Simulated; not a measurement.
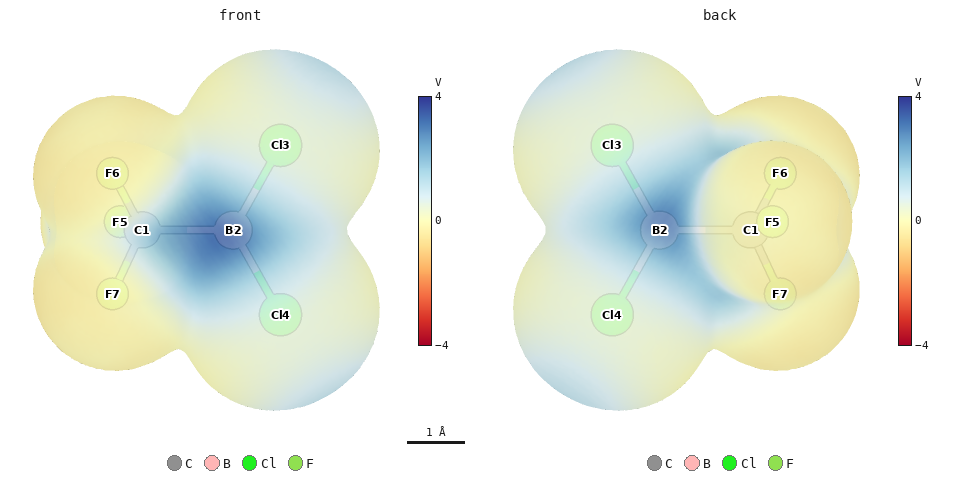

Figure 1: CBCl$_{2}$F$_{3}$ (SMILES FC(F)(F)B(Cl)Cl). The electrostatic potential painted on the density surface at 0.004 e/bohr³, seen from the front and from behind; red is negative and blue positive.

Geometry: PBE0-D4/def2-SVP.

Level of theory: isolated molecule in a Gaussian basis; Kohn-Sham density functional theory, functional PBE0.

```tsv
atom	x (Å)	y (Å)	z (Å)
C	0.3592	-0.4974	0.3984
B	-0.3823	0.6161	-0.5062
Cl	-1.2128	1.9147	0.2771
Cl	-0.3803	0.4350	-2.2257
F	-0.5219	-1.4729	0.6759
F	0.8003	-0.0078	1.5584
F	1.3992	-1.0557	-0.2236
```

### Where is the surface potential most negative and most positive?

The most negative region (about −0.4 V) lies over F5, F6 and F7, the most positive (about +3.1 V) over B2. Cl3 shows a σ-hole: about +1.2 V at the tip opposite its bond, against about +0.3 V on its flanks. Cl4 shows a σ-hole: about +1.2 V at the tip opposite its bond, against about +0.3 V on its flanks.

Timing: the run behind this (7 atoms in its input) needed 5.7 s on 2 threads of Intel Xeon Platinum 8259CL (Skylake/Cascade Lake). The host was shared, so the time is rough. The program was a development build.
